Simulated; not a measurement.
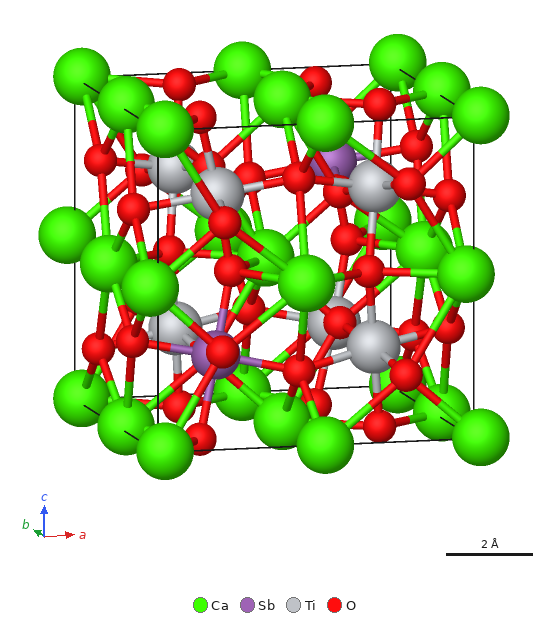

*The structure (ball-and-stick view of the cell of the calculation, seen slightly off an axis).*

Run report: Ca8Sb2Ti6O24, single-point calculation (part 1 of 2)

Ca8Sb2Ti6O24 (defect cell, 40 atoms in the cell), computed with DFT, HSE06, PAW, plane waves (unnamed code).

The input
```yaml
crystal:
  lattice:
    - [7.682614, 0.000000, 0.000000]
    - [0.000000, 7.682614, 0.000000]
    - [0.000000, 0.000000, 7.682614]
  atoms:
    - { symbol: Ca, position: [0.015396, 0.973273, 0.007236] }
    - { symbol: Ca, position: [0.982749, 0.027829, 0.506979] }
    - { symbol: Ca, position: [0.026019, 0.482505, 0.999998] }
    - { symbol: Ca, position: [0.979771, 0.516586, 0.502383] }
    - { symbol: Ca, position: [0.525726, 0.982996, 0.002907] }
    - { symbol: Ca, position: [0.474677, 0.015815, 0.502146] }
    - { symbol: Ca, position: [0.517343, 0.468913, 0.997156] }
    - { symbol: Ca, position: [0.481664, 0.532955, 0.496233] }
    - { symbol: Sb, position: [0.249229, 0.250945, 0.250867] }
    - { symbol: Sb, position: [0.749227, 0.749169, 0.749308] }
    - { symbol: Ti, position: [0.253854, 0.248427, 0.750965] }
    - { symbol: Ti, position: [0.252996, 0.752132, 0.251222] }
    - { symbol: Ti, position: [0.249185, 0.750062, 0.752801] }
    - { symbol: Ti, position: [0.748225, 0.247302, 0.255472] }
    - { symbol: Ti, position: [0.753668, 0.251920, 0.754013] }
    - { symbol: Ti, position: [0.753171, 0.746027, 0.247527] }
    - { symbol: O, position: [0.190169, 0.217441, 0.997184] }
    - { symbol: O, position: [0.306215, 0.289941, 0.503642] }
    - { symbol: O, position: [0.279413, 0.805641, 0.998060] }
    - { symbol: O, position: [0.219860, 0.698024, 0.499504] }
    - { symbol: O, position: [0.782249, 0.304915, 0.997132] }
    - { symbol: O, position: [0.719164, 0.196724, 0.499198] }
    - { symbol: O, position: [0.686577, 0.716280, 0.001129] }
    - { symbol: O, position: [0.806081, 0.785536, 0.497811] }
    - { symbol: O, position: [0.997974, 0.299365, 0.295956] }
    - { symbol: O, position: [0.998508, 0.288957, 0.707642] }
    - { symbol: O, position: [0.998440, 0.711713, 0.205077] }
    - { symbol: O, position: [0.001351, 0.696700, 0.792721] }
    - { symbol: O, position: [0.500931, 0.206161, 0.198319] }
    - { symbol: O, position: [0.500501, 0.207853, 0.796258] }
    - { symbol: O, position: [0.496060, 0.792424, 0.294377] }
    - { symbol: O, position: [0.498273, 0.794800, 0.699556] }
    - { symbol: O, position: [0.203832, 0.998271, 0.303347] }
    - { symbol: O, position: [0.212125, 0.001623, 0.703880] }
    - { symbol: O, position: [0.291079, 0.503547, 0.198519] }
    - { symbol: O, position: [0.292726, 0.499515, 0.792092] }
    - { symbol: O, position: [0.786238, 0.001305, 0.205663] }
    - { symbol: O, position: [0.796451, 0.002245, 0.799402] }
    - { symbol: O, position: [0.708030, 0.501734, 0.290239] }
    - { symbol: O, position: [0.704868, 0.495552, 0.697867] }
  symmetry: { detect: false }
kpoints:
  mp_grid: { grid: [1, 1, 1], shift: [0.25, 0.25, 0.25] }
hamiltonian:
  xc: hse06
scf:
  occupations: { method: fermi_dirac, width: 0.01 }
output:
  forces: true
  eigenvalues: true
  populations: true
  eigenstates: { kpoints: [[0.25, 0.25, 0.25]], e_range: [-6.0, 6.0], localisation: true }
```

Hardware: 8 threads of Arm Neoverse-V1, 14 GiB of memory available, shared host.

Launch command:
```bash
dft run in.yaml --threads 8 --pin off --max-ram 13300MiB --runs-dir r --events-out ev --progress --plain
```

Output
```
Pseudopotentials: kind: paw
Functional definition: HSE06
  parameter a = 0.25
  parameter omega = 0.11/bohr
  exchange = pbe_x - a*pbe_x_sr(omega) + a*exact_x_sr(omega)
  correlation = pbe_c
Crystal: 40 atoms, lattice volume = 453.448 Å³
Basis set: ecut = 420 eV, 8829 PW (Γ), exchange–correlation on 108×108×108 points (8 copies of the dense FFT grid, shifted against one another)
Bands: 203, of which v1, the nominal top of the filled ones, is band 163 counted from 1 (162 counted from 0)
Symmetry: 1 space group operations
k-points: 1
Non-local potential: Ca, projectors of the file, l = 0: 3, l = 1: 2, l = 2: 2
Non-local potential: Sb, projectors of the file, l = 0: 2, l = 1: 2, l = 2: 2, l = 3: 2
Non-local potential: Ti, projectors of the file, l = 0: 3, l = 1: 2, l = 2: 3, l = 3: 1
Non-local potential: O, projectors of the file, l = 0: 2, l = 1: 2, l = 2: 1
PAW form: soft (Blöchl's): semilocal exchange-correlation on the pseudo side does not see the compensation charge
PAW frozen core: Ca, regenerated for the run's functional, and the local potential with it (the file was generated under x = pbe(κ = 0.804, μ = 0.2195149727645171), c = pbe(β = 0.06672455060314922))
PAW frozen core: Sb, regenerated for the run's functional, and the local potential with it (the file was generated under x = pbe(κ = 0.804, μ = 0.2195149727645171), c = pbe(β = 0.06672455060314922))
PAW frozen core: Ti, regenerated for the run's functional, and the local potential with it (the file was generated under x = pbe(κ = 0.804, μ = 0.2195149727645171), c = pbe(β = 0.06672455060314922))
PAW frozen core: O, regenerated for the run's functional, and the local potential with it (the file was generated under x = pbe(κ = 0.804, μ = 0.2195149727645171), c = pbe(β = 0.06672455060314922))
PAW one-centre angular grid: Ca, 110 points (default); XC on 64 Gauss nodes
PAW one-centre angular grid: Sb, 590 points (default); XC on 64 Gauss nodes
PAW one-centre angular grid: Ti, 590 points (default); XC on 64 Gauss nodes
PAW one-centre angular grid: O, 110 points (default); XC on 96 Gauss nodes
Initial density: superposition of atomic densities (neutral atoms: chi_scale 0, normalization atom), corrected by the library's trained network
Initial wavefunctions: pseudopotential atomic-orbital guess
Functional: x = pbe(κ = 0.804, μ = 0.2195149727645171), c = pbe(β = 0.06672455060314922), warm-up for x = pbe(κ = 0.804, μ = 0.2195149727645171) + 0.25 (exact − pbe) at short range (hse, ω = 0.20786987370883472 Å⁻¹), c = pbe(β = 0.06672455060314922); HSE06 as pw.x's `hse` composes it (authors' and Libxc's form: `xc: wpbeh`)
SCF iter   1: F=—  HF=-56173.200167 eV  |F-HF|=—  |Δ(HF+E_count)|=         —  Δρ=1.16e-2  dr2=7.41e-1  ethr=1.77e-3  ⟨swp⟩=20.0  Hψ=1044  notcnv=1
preconditioner: auto → none  [insulator: Δε(μ)=0.121 eV  Ē_g=13.684 eV  σ=0.010 eV  W_gap=1.00  n_scr=122 (ndim 8)  ℏωp=27.1 eV  f_vac=0.000  D(μ)=0.92/eV (n_scr^D=0)]
SCF iter   2: F=—  HF=-56173.120534 eV  |F-HF|=—  |Δ(HF+E_count)|=   7.96e-2  Δρ=4.70e-3  dr2=1.26e-1  ethr=2.27e-4  ⟨swp⟩=9.0  Hψ=482  notcnv=0  defer=2
SCF iter   3: F=—  HF=-56173.107681 eV  |F-HF|=—  |Δ(HF+E_count)|=   1.29e-2  Δρ=2.16e-3  dr2=2.95e-2  ethr=3.86e-5  ⟨swp⟩=10.0  Hψ=540  notcnv=0  defer=3
iter 4 solved again at ethr=4.44e-7 eV; its pass at ethr=9.05e-6 eV (dr2=1.45e-3 eV) is discarded
SCF iter   4: F=—  HF=-56173.106040 eV  |F-HF|=—  |Δ(HF+E_count)|=   1.64e-3  Δρ=5.65e-4  dr2=1.42e-3  ethr=4.44e-7  ⟨swp⟩=8.0  Hψ=899  notcnv=0  defer=2
SCF iter   5: F=—  HF=-56173.105933 eV  |F-HF|=—  |Δ(HF+E_count)|=   1.07e-4  Δρ=2.40e-4  dr2=4.12e-4  ethr=4.37e-7  ⟨swp⟩=3.0  Hψ=371  notcnv=0  defer=2
SCF iter   6: F=—  HF=-56173.105920 eV  |F-HF|=—  |Δ(HF+E_count)|=   1.31e-5  Δρ=8.12e-5  dr2=6.49e-5  ethr=1.26e-7  ⟨swp⟩=3.0  Hψ=379  notcnv=0  defer=5
SCF iter   7: F=—  HF=-56173.105918 eV  |F-HF|=—  |Δ(HF+E_count)|=   1.43e-6  Δρ=2.67e-5  dr2=5.38e-6  ethr=1.99e-8  ⟨swp⟩=5.0  Hψ=386  notcnv=0  defer=2
SCF iter   8: F=-56173.105918 eV  HF=-56173.105919 eV  |F-HF|=2.44e-7  |Δ(HF+E_count)|=   3.43e-7  Δρ=7.28e-6  dr2=2.94e-7  ethr=1.65e-9  ⟨swp⟩=5.0  Hψ=468  notcnv=0  defer=2
SCF 1 stopped early in 8 iterations: F = -56173.105918 eV  dr2 = 2.94e-7
  greatest PAW one-centre occupation: 0.999 electrons in one spin orbital (limit 2), on the Ti atom at site 14 (counted from 0), in its partial waves of l = 0
Initial density: handed on by an earlier stage of this run
Initial wavefunctions: those handed on with the density
Functional: x = pbe(κ = 0.804, μ = 0.2195149727645171) + 0.25 (exact − pbe) at short range (hse, ω = 0.20786987370883472 Å⁻¹), c = pbe(β = 0.06672455060314922); HSE06 as pw.x's `hse` composes it (authors' and Libxc's form: `xc: wpbeh`)
Exchange kernel: α = 0.2500, screened, ω = 0.2079 Å⁻¹, Wigner–Seitz truncation, v(0) = 752.4712 eV·Å³, q-mesh 1×1×1, nearest image of the exchange supercell L = 7.68 Å, pair-density grid 40×40×40, without the augmentation charges, whose exchange is taken in its separable form (sized by the pseudopotential files, 54×54×54 at the most)
Frozen-core exchange: fock
SCF iter   1: F=—  HF=-56181.949525 eV  |F-HF|=—  |Δ(HF+E_count)|=         —  Δρ=2.48e-2  dr2=4.36e0  ethr=9.01e-10  ⟨swp⟩=16.0  Hψ=1668  notcnv=0
preconditioner: auto → none  [insulator: Δε(μ)=0.493 eV  Ē_g=16.648 eV  σ=0.010 eV  W_gap=1.00  n_scr=122 (ndim 8)  ℏωp=27.1 eV  f_vac=0.000  D(μ)=0.00/eV (n_scr^D=0)]
SCF iter   2: F=—  HF=-56182.008857 eV  |F-HF|=—  |Δ(HF+E_count)|=   5.93e-2  Δρ=2.97e-2  dr2=5.54e0  ethr=9.01e-10  ⟨swp⟩=13.0  Hψ=1591  notcnv=0
SCF iter   3: F=—  HF=-56180.976079 eV  |F-HF|=—  |Δ(HF+E_count)|=    1.03e0  Δρ=7.87e-3  dr2=5.40e-1  ethr=9.01e-10  ⟨swp⟩=12.0  Hψ=1440  notcnv=0
SCF iter   4: F=—  HF=-56180.961923 eV  |F-HF|=—  |Δ(HF+E_count)|=   1.42e-2  Δρ=6.63e-3  dr2=4.60e-1  ethr=9.01e-10  ⟨swp⟩=10.0  Hψ=1168  notcnv=0
SCF iter   5: F=—  HF=-56180.923876 eV  |F-HF|=—  |Δ(HF+E_count)|=   3.80e-2  Δρ=2.51e-3  dr2=7.69e-2  ethr=9.01e-10  ⟨swp⟩=8.0  Hψ=1088  notcnv=0
SCF iter   6: F=—  HF=-56181.136803 eV  |F-HF|=—  |Δ(HF+E_count)|=   2.13e-1  Δρ=3.21e-3  dr2=8.19e-2  ethr=9.01e-10  ⟨swp⟩=7.0  Hψ=1082  notcnv=0
SCF iter   7: F=—  HF=-56181.125072 eV  |F-HF|=—  |Δ(HF+E_count)|=   1.17e-2  Δρ=9.78e-4  dr2=7.23e-3  ethr=9.01e-10  ⟨swp⟩=7.0  Hψ=1052  notcnv=0
SCF iter   8: F=—  HF=-56181.125329 eV  |F-HF|=—  |Δ(HF+E_count)|=   2.57e-4  Δρ=1.02e-3  dr2=1.27e-2  ethr=9.01e-10  ⟨swp⟩=6.0  Hψ=953  notcnv=0
SCF iter   9: F=—  HF=-56181.124237 eV  |F-HF|=—  |Δ(HF+E_count)|=   1.09e-3  Δρ=3.53e-4  dr2=4.35e-3  ethr=9.01e-10  ⟨swp⟩=6.0  Hψ=899  notcnv=0
SCF iter  15: F=—  HF=-56181.131806 eV  |F-HF|=—  |Δ(HF+E_count)|=   1.26e-6  Δρ=8.73e-5  dr2=1.11e-4  ethr=9.01e-10  ⟨swp⟩=5.0  Hψ=703  notcnv=0
SCF iter  16: F=-56181.131797 eV  HF=-56181.131831 eV  |F-HF|=3.41e-5  |Δ(HF+E_count)|=   2.56e-5  Δρ=5.73e-5  dr2=3.77e-5  ethr=9.01e-10  ⟨swp⟩=5.0  Hψ=639  notcnv=0
SCF 2 stopped early in 16 iterations: F = -56181.131797 eV  dr2 = 3.77e-5
  Residual-converged pass: ⟨swp⟩=3.0  Hψ=377  notcnv=0  max |occ|·‖R‖ = 6.4e-6 eV (tolerance 6.7e-6 eV)  dr2=3.77e-5  dr2_onsite=1.89e-6  max |Δocc| = 5.9e-20
  greatest PAW one-centre occupation: 1.000 electrons in one spin orbital (limit 2), on the Ti atom at site 14 (counted from 0), in its partial waves of l = 0
hybrid outer 1: dexx = +2.415e-1 eV, tail = 4.51e-4 eV
```
